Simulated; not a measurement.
# C chain started as a zigzag: period, moment and channels by functional, part 3 of 3

Wanted: the relaxed geometry and the open channels of the C chain started as a zigzag, by several methods.

DFT PBE, plane waves, PAW; relaxation of a chain's period (the session's first sound run).

So far, conductance of the lead as this run defines it (G₀): 2.00 in steps 3, 5 and 7.

## (9) The wire at its relaxed period, level r2SCAN, cutoff 500 eV

This step: DFT r2SCAN, plane waves, PAW; channels and complex bands of a perfect chain.

The channels are counted again under r2SCAN, at the period that it gave. Its window is narrower, to save time.

Contents of input.yaml:

```yaml
crystal:
  lattice:
    - [9.0, 0.0, 0.0]
    - [0.0, 7.5, 0.0]
    - [0.0, 0.0, 2.5492225322]
  atoms:
    - { symbol: C, position: [0.500000958, 0.5, 0.0] }
    - { symbol: C, position: [0.499999042, 0.5, 0.5] }
kpoints:
  mp_grid: { grid: [1, 1, 32] }
  band_path: { path: ["Γ", Z], npoints: 60 }
scf:
  occupations: { method: fermi_dirac, width: 0.05 }
hamiltonian:
  xc: r2scan
output:
  transmission:
    e_range: [-0.7, 0.7]
    de: 0.035
    kmesh: [1, 1]
    reduced_basis: true
    leads: [[0, 0]]
  dos: { projected: true, e_range: [-6, 4] }
```

The run is started by

```bash
dft run input.yaml --threads 4 --pin off --max-ram 8192MiB --backend cpu --events-out ev --progress --plain --runs-dir out
```

Numbers of over 12 decimals in the logs are rounded to 6 here.

The program printed:

```text
[...]
Crystal: 2 atoms, lattice volume = 172.073 Å³
Basis set: ecut = 500 eV, 4411 PW (Γ), exchange–correlation on 288×240×80 points (64 copies of the dense FFT grid, shifted against one another)
Bands: 8, of which v1, the nominal top of the filled ones, is band 4 counted from 1 (3 counted from 0)
Symmetry: 16 space group operations
[...]
k-points: 17 of 32
[...]
Fermi energy:    -4.069517 eV
[...]
--- Band table (eV; the first three rows and the last of 17) ---
[...]
--- Transmission ---
  basis      : 711 plane waves across, 4 finite elements along
  points     : 1, standing for a mesh of 1 x 1
[...]
crystal 0  : C2, at the sites [0, 0], period 2.5492 Å: whole cells are its period
[...]
filled         : 0.1 meV over the level at which it is neutral
    channels       : 2.000000e0 a spin
[...]
[key lines of the parts left out:]
SCF converged after 6 iterations
Free energy (F): -501.195412 eV
```

Run time: 8 s. Hardware: 4 threads of Arm Neoverse V2, shared host; peak memory 0.78 GiB.

At the computed energy nearest the Fermi level there are 2 channels a spin, and the thermal average gives 2.00 G₀.

## (10) Side by side

Times are for 4 threads of Arm Neoverse V2, shared host. The series side by side:

```csv
no.,level,conductance of the lead as this run defines it (G₀),time,memory (GiB)
1,PBE,2.000,7.6 s,0.44
2,PBEsol,2.000,7.5 s,0.43
3,LDA,2.000,6.9 s,0.43
4,r2SCAN,2.000,8 s,0.78
```

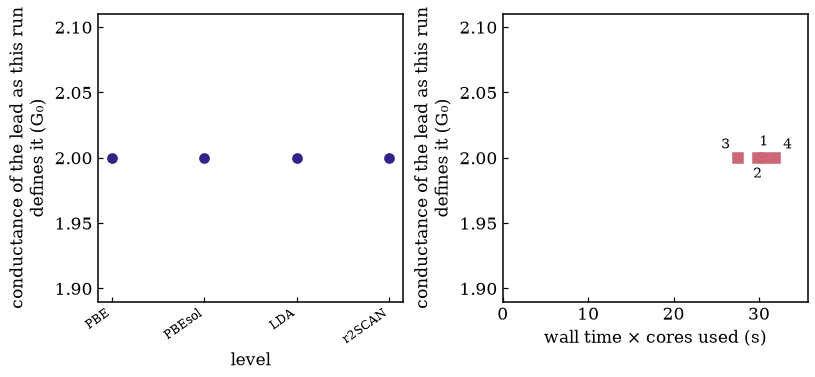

The series as plots; the last panel sets the first result against cost, with the runs numbered as in the table.

## (11) Relaxation of atoms and period, cutoff 1115.67 eV

This step: DFT PBE, plane waves, norm-conserving; relaxation of a chain's period.

The same functional on other atomic datasets tests how far the result hangs on the treatment of the cores. Against the first PBE run of this kind, the cutoff is 1115.67 eV against 420.

Contents of input.yaml:

```yaml
crystal:
  lattice:
    - [9.0, 0.0, 0.0]
    - [0.0, 7.5, 0.0]
    - [0.0, 0.0, 2.5499526482]
  atoms:
    - { symbol: C, position: [0.462337948, 0.5, 0.0], spin: 0.3 }
    - { symbol: C, position: [0.537662052, 0.5, 0.5], spin: 0.3 }
magnetization:
  spin_polarized: true
kpoints:
  mp_grid: { grid: [1, 1, 32] }
scf:
  occupations: { method: fermi_dirac, width: 0.05 }
hamiltonian:
  xc: pbe
  pseudopotentials: { kind: nc, accuracy: standard }
relax:
  cell: { fix: [a, b, alpha, beta, gamma] }
  max_steps: 60
```

The program printed:

```text
[...]
Crystal: 2 atoms, lattice volume = 172.122 Å³
Basis set: ecut = 1115.666836 eV, 14525 PW (Γ), exchange–correlation on 200×180×60 points (8 copies of the dense FFT grid, shifted against one another)
Bands: 9, of which v1, the nominal top of the filled ones, is band 4 counted from 1 (3 counted from 0)
Symmetry: 8 space group operations
[...]
0.000000       0.016644       0.000000
        0.000000       0.000000       0.003809
  P = ⅓ Tr σ = 0.0073 GPa (0.073 kbar)
--- Relaxed structure (7 steps of the walk, 7 accepted, 1 SCFs on fresh bases) ---
[...]
cell:  # Å, volume = 173.0479 Å³
    - [9.0, 0.0, 0.0]
    - [0.0, 7.5, 0.0]
    - [0.0, 0.0, 2.563673]
  atoms:
    - { symbol: C, position: [0.500000, 0.5, 0.0] }
    - { symbol: C, position: [0.500000, 0.5, 0.500000] }
[key lines of the parts left out:]
SCF converged after 5 iterations
Magnetization: 0.0000 μB (4.0000 up, 4.0000 down)
Free energy (F): -325.883889 eV
Fermi energy:    -4.027801 eV
```

Wall time 31 s (4 threads); peak memory 0.83 GiB.

The cell's length comes to 2.564 Å, -0.1 % against the first run, with no moment. The two atoms stand evenly on a line, so the true period is half of it.

## (12) Relaxing the period

This step: DFT PBE, plane waves, PAW; relaxation of a chain's period.

No moment formed, so a run without spin should agree; this checks it and saves time.

input.yaml, the sections that differ from step 11:

```yaml
crystal:
  lattice:
    - [9.0, 0.0, 0.0]
    - [0.0, 7.5, 0.0]
    - [0.0, 0.0, 2.5499526482]
  atoms:
    - { symbol: C, position: [0.462337948, 0.5, 0.0] }
    - { symbol: C, position: [0.537662052, 0.5, 0.5] }
hamiltonian:
  xc: pbe
# kpoints, scf, relax: as in step 11
# magnetization: removed
```

The program printed:

```text
[...]
Crystal: 2 atoms, lattice volume = 172.122 Å³
Basis set: ecut = 420 eV, 3375 PW (Γ), exchange–correlation on 128×108×36 points (8 copies of the dense FFT grid, shifted against one another)
Bands: 8, of which v1, the nominal top of the filled ones, is band 4 counted from 1 (3 counted from 0)
Symmetry: 8 space group operations
[...]
k-points: 17 of 32
[...]
0.000579       0.000000       0.000000
        0.000000       0.019771       0.000000
        0.000000       0.000000      -0.000290
  P = ⅓ Tr σ = 0.0067 GPa (0.067 kbar)
--- Relaxed structure (7 steps of the walk, 7 accepted, 1 SCFs on fresh bases) ---
[...]
cell:  # Å, volume = 173.1482 Å³
    - [9.0, 0.0, 0.0]
    - [0.0, 7.5, 0.0]
    - [0.0, 0.0, 2.565158]
  atoms:
    - { symbol: C, position: [0.500000, 0.5, 0.0] }
    - { symbol: C, position: [0.500000, 0.5, 0.500000] }
[key lines of the parts left out:]
SCF converged after 4 iterations
Free energy (F): -499.917514 eV
Fermi energy:    -4.040855 eV
```

The job ended after 3.4 s (4 threads; peak memory 0.36 GiB; 12 s of CPU time).

The cell's length comes to 2.565 Å, +0.0 % against the first run, with spin left out. The two atoms stand evenly on a line, so the true period is half of it.

## (13) Side by side

Times are for 4 threads of Arm Neoverse V2, shared host. The runs compared:

```csv
no.,level,cell length along the wire (Å),time,memory (GiB)
1,PBE,2.565,8.7 s,0.39
2,PBEsol,2.563,7.8 s,0.39
3,LDA,2.550,6.4 s,0.37
4,r2SCAN,2.549,29 s,0.79
5,"PBE, NC files",2.564,31 s,0.83
6,"PBE, no spin",2.565,3.4 s,0.36
```

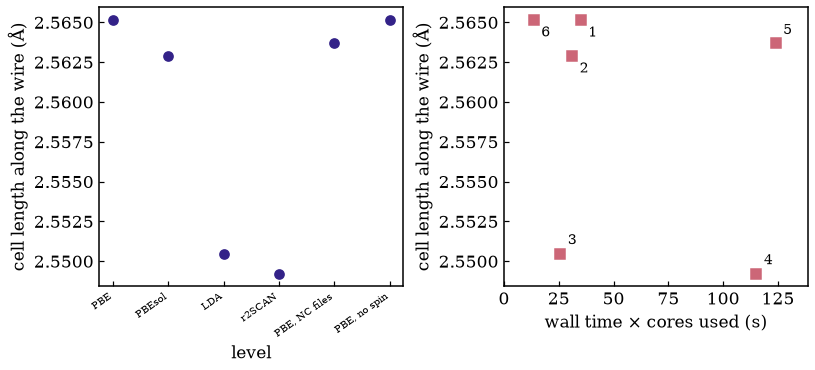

The series as plots; the last panel sets the first result against cost, with the runs numbered as in the table.

## (14) Two-component spinors

This step: DFT PBE, plane waves, fully relativistic PAW; channels of a perfect chain with spin-orbit coupling.

Spin-orbit coupling mixes the spins and splits bands that cross or touch without it, so it can open or close channels. Fully relativistic datasets take the place of the scalar ones. The window is narrow, since spinor matrices are twice as large.

Contents of input.yaml:

```yaml
crystal:
  lattice:
    - [9.0, 0.0, 0.0]
    - [0.0, 7.5, 0.0]
    - [0.0, 0.0, 2.5651506509]
  atoms:
    - { symbol: C, position: [0.499999787, 0.5, 0.0] }
    - { symbol: C, position: [0.500000213, 0.5, 0.5] }
kpoints:
  mp_grid: { grid: [1, 1, 32] }
  band_path: { path: ["Γ", Z], npoints: 60 }
scf:
  occupations: { method: fermi_dirac, width: 0.05 }
hamiltonian:
  xc: pbe
  pseudopotentials: { kind: paw_fr }
output:
  transmission:
    e_range: [-0.42, 0.42]
    de: 0.035
    kmesh: [1, 1]
    reduced_basis: false
    leads: [[0, 0]]
magnetization:
  noncollinear: true
  spin_orbit: true
```

The program printed:

```text
[...]
non-collinear run that drives no moment, with spin-orbit: no starting moment large enough to seed its density (crystal.atoms[].spin), no starting occupations that ask for one, no magnetisation constraint and no magnetic field, so the semilocal B_xc is pinned to zero
Crystal: 2 atoms, lattice volume = 173.148 Å³
Basis set: ecut = 420 eV, 3391 PW (Γ)
Bands: 16, of which v1, the nominal top of the filled ones, is band 8 counted from 1 (7 counted from 0)
Symmetry: 16 space group operations + 16 with time reversal
[...]
k-points: 17 of 32
Projection manifold: j_resolved (fully-relativistic pseudo-atomic orbitals)
[...]
SCF iter   1: F=—  HF=-501.433612 eV  |F-HF|=—  |Δ(HF+E_count)|=         —  Δρ=4.63e-2  dr2=3.60e0  dr2_m=0.00e0 (ungated)  ethr=3.10e-3  |M|=0.00e0 ∫|m|=0.00e0 μB  |m|>n=0.0e0 m-floor=0.0e0 τ_xc=0.0e0  β_m=1.00  ⟨swp⟩=11.1  Hψ=1188  notcnv=0
[...]
spin=Noncollinear: LDOS preconditioning applied to the charge; magnetization (m_x, m_y, m_z) channels mix plain (no charge-response kernel on spin).
SCF iter   2: F=—  HF=-499.812730 eV  |F-HF|=—  |Δ(HF+E_count)|=    1.62e0  Δρ=1.29e-2  dr2=1.11e-1  dr2_m=0.00e0 (ungated)  ethr=3.10e-3  |M|=0.00e0 ∫|m|=0.00e0 μB  |m|>n=0.0e0 m-floor=0.0e0 τ_xc=0.0e0  β_m=0.96  ⟨swp⟩=4.3  Hψ=427  notcnv=0  defer=34
[...]
SCF iter   7: F=-499.918303 eV  HF=-499.918303 eV  |F-HF|=3.60e-8  |Δ(HF+E_count)|=   3.15e-6  Δρ=2.07e-6  dr2=2.87e-9  dr2_m=0.00e0 (ungated)  ethr=1.25e-9  |M|=0.00e0 ∫|m|=0.00e0 μB  |m|>n=0.0e0 m-floor=0.0e0 τ_xc=0.0e0  ⟨swp⟩=15.1  Hψ=932  notcnv=0
SCF 1 converged in 7 iterations: F = -499.918303 eV  dr2 = 2.87e-9
[...]
transmission: 4 of 4 steps passed
SCF converged after 7 iterations
Magnetization: |M| = 0.0000 μB,  M = (+0.0000, +0.0000, +0.0000) μB
Absolute magnetization: 0.0000 μB (∫|m|)
  site 0: m = (+0.0000, +0.0000, +0.0000) μB, |m| = 0.0000 μB  (R = 0.53 Å)
  site 1: m = (+0.0000, +0.0000, +0.0000) μB, |m| = 0.0000 μB  (R = 0.53 Å)
Free energy (F): -499.918303 eV
[...]
Internal energy: -499.909644 eV  (E = F + TS)
E sigma→0 (E₀):  -499.913973 eV
Entropy (-TS):   -0.008659 eV (-4.329 meV/atom)
Fermi energy:    -4.040853 eV
[...]
--- Band table (eV; the first three rows and the last of 17) ---
  k-point 0: bands = [... 4 lower, -9.3638, -9.3638, -9.3582, -9.3582, 0.1226, 0.1226, 2.0067, 2.0067, ... 4 higher]
  k-point 1: bands = [... 4 lower, -9.3427, -9.3427, -9.3371, -9.3371, 0.1441, 0.1441, 2.0289, 2.0289, ... 4 higher]
  k-point 2: bands = [... 4 lower, -9.2793, -9.2793, -9.2737, -9.2737, 0.2083, 0.2083, 2.0954, 2.0954, ... 4 higher]
  k-point 16: bands = [... 4 lower, -4.0440, -4.0440, -4.0440, -4.0440, -4.0377, -4.0377, -4.0377, -4.0377, ... 4 higher]
--- Transmission ---
  basis      : 595 plane waves across, 4 finite elements along
  points     : 1, standing for a mesh of 1 x 1
[...]
crystal 0  : C2, at the sites [0, 0], period 2.5652 Å: whole cells are its period
[...]
filled         : 0.9 meV over the level at which it is neutral
    channels       : 4.000000e0 of both spins
[...]
```

The job ended after 6.7 min (4 threads; peak memory 3.9 GiB; 23 min of CPU time).

This step gave:

| Property | Result |
| --- | --- |
| energy at zero smearing | -499.9140 eV |
| channels at the energy nearest the Fermi level, both spins | 4 |

The open channels of the lead, both spins stays at 4 for energy from -0.42 to 0.42 eV.

The slowest values at each energy, most degenerate partners merged, listed up to 1.5 1/Å. Im kz of the slowest decaying states against energy, zero at the Fermi level:

```csv
energy (eV),decay 1 (Å⁻¹),decay 2 (Å⁻¹),decay 3 (Å⁻¹),decay 4 (Å⁻¹)
-0.420,0.868,1.11,1.31,1.31
-0.315,0.867,1.10,1.30,1.30
-0.210,0.866,1.09,1.28,1.29
-0.105,0.865,1.08,1.27,1.28
0.000,0.864,1.06,1.26,1.27
0.105,0.863,1.05,1.25,1.26
0.210,0.861,1.04,1.24,1.25
0.315,0.860,1.02,1.23,1.24
0.420,0.858,1.01,1.22,1.22
```

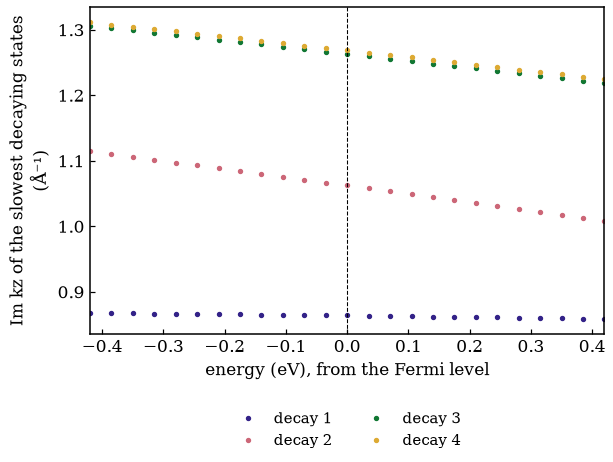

Im kz of the slowest decaying states against energy.

The electronic bands at the labelled points (eV, zero at the Fermi level):

```csv
point,band 5,band 6,band 7,band 8,band 9,band 10,band 11,band 12
Γ,-5.32,-5.32,-5.32,-5.32,4.16,4.16,6.05,6.05
Z,0.00,0.00,0.00,0.00,0.00,0.00,0.00,0.00
```

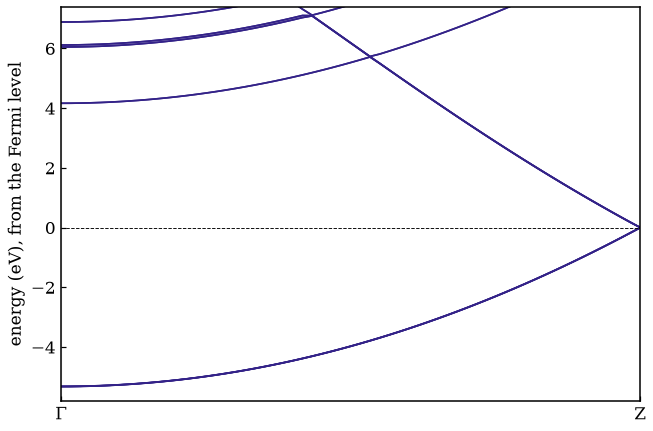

Electronic bands along the path.

At the computed energy nearest the Fermi level there are 4 spinor channels, and the thermal average gives 2.00 G₀.

## (15) The same system on other settings

This step: DFT PBE, plane waves, PAW; channels and complex bands of a perfect chain; changed: scf.convergence.dr2_threshold = 0.0001, kpoints.mp_grid.grid = [1, 1, 11].

The atoms of the run on the perfect lead (PBE) are kept and the input is varied, to see whether the result depends on it. The ELF is not written this time.

Contents of input.yaml:

```yaml
crystal:
  lattice:
    - [9.0, 0.0, 0.0]
    - [0.0, 7.5, 0.0]
    - [0.0, 0.0, 2.5651506509]
  atoms:
    - { symbol: C, position: [0.499999787, 0.5, 0.0] }
    - { symbol: C, position: [0.500000213, 0.5, 0.5] }
kpoints:
  mp_grid: { grid: [1, 1, 11] }
  band_path: { path: ["Γ", Z], npoints: 60 }
scf:
  occupations: { method: fermi_dirac, width: 0.05 }
  convergence: { dr2_threshold: 0.0001 }
hamiltonian:
  xc: pbe
output:
  transmission:
    e_range: [-2, 2]
    de: 0.035
    kmesh: [1, 1]
    reduced_basis: true
    leads: [[0, 0]]
  dos: { projected: true, e_range: [-6, 4] }
  write_potential: true
  write_density: true
  volumetric_format: npy
```

The program printed:

```text
[...]
Crystal: 2 atoms, lattice volume = 173.148 Å³
Basis set: ecut = 420 eV, 3391 PW (Γ)
Bands: 8, of which v1, the nominal top of the filled ones, is band 4 counted from 1 (3 counted from 0)
Symmetry: 16 space group operations
[...]
k-points: 6 of 11
[...]
SCF iter   1: F=—  HF=-499.977380 eV  |F-HF|=—  |Δ(HF+E_count)|=         —  Δρ=2.86e-3  dr2=5.66e-3  ethr=1.77e-3  ⟨swp⟩=4.8  Hψ=344  notcnv=0
[...]
SCF iter   6: F=-499.979921 eV  HF=-499.979921 eV  |F-HF|=7.94e-9  |Δ(HF+E_count)|=   3.43e-8  Δρ=2.54e-6  dr2=1.11e-8  ethr=1.15e-9  ⟨swp⟩=2.7  Hψ=233  notcnv=0
SCF 1 converged in 6 iterations: F = -499.979921 eV  dr2 = 1.11e-8
[...]
transmission: 4 of 24 steps passed
transmission: 8 of 24 steps passed
[...]
transmission: 24 of 24 steps passed
[...]
SCF converged after 6 iterations
Free energy (F): -499.979921 eV
[...]
Internal energy: -499.979921 eV  (E = F + TS)
E sigma→0 (E₀):  -499.979921 eV
Fermi energy:    -4.004041 eV
[...]
--- Band table (eV; the first three rows and the last of 6) ---
[...]
--- Transmission ---
  basis      : 595 plane waves across, 4 finite elements along
  points     : 1, standing for a mesh of 1 x 1
[...]
crystal 0  : C2, at the sites [0, 0], period 2.5652 Å: whole cells are its period
[...]
filled         : 39.1 meV over the level at which it is neutral
    channels       : 2.000000e0 a spin
[...]
```

Elapsed: 7.2 s, on 4 threads; peak memory 0.42 GiB.

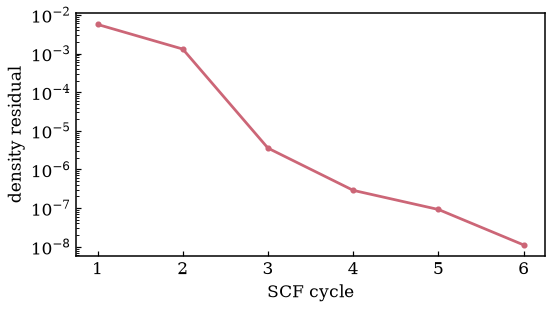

Residual by cycle in this run.

The run finished with changed settings (scf.convergence.dr2_threshold = 0.0001 and kpoints.mp_grid.grid = [1, 1, 11]); it serves as a test.

## (16) What came out

| Quantity | Value |
| --- | --- |
| cell length, PBE | 2.565 Å |
| cell length, PBEsol | 2.563 Å |
| cell length, LDA | 2.550 Å |
| cell length, r2SCAN | 2.549 Å |
| cell length, PBE, NC files | 2.564 Å |
| cell length, PBE, no spin | 2.565 Å |
| conductance, PBE | 2.00 G₀ |
| conductance, PBEsol | 2.00 G₀ |
| conductance, LDA | 2.00 G₀ |
| conductance, r2SCAN | 2.00 G₀ |
| conductance, with spin-orbit coupling | 2.00 G₀ |

Under PBE the cell's length is 2.57 Å, no moment survives, and it is a metal with 2 channels a spin next to the Fermi level, 2.00 G₀ at 300 K. The cell's length spans 0.6 % over the functionals, shortest under r2SCAN and longest under PBE. A perfect wire passes every open channel, so the conductance counts half a G₀ for each forward-moving state at the Fermi level, spin by spin. At the relaxed period it is a straight line with bonds of 1.28 Å. Transport is coherent and elastic here: the atoms are frozen, so scattering by vibrations plays no part.

[Logs are printed without paths, hosts, clocks, repeated set-up lines and the standing remarks that a program may print on its own settings, such as how far it seeks lower states.]

[Hosts, paths, dates, database ids (printed as entryN), source tags and the programs' standing remarks are cut or masked in the printed files.]
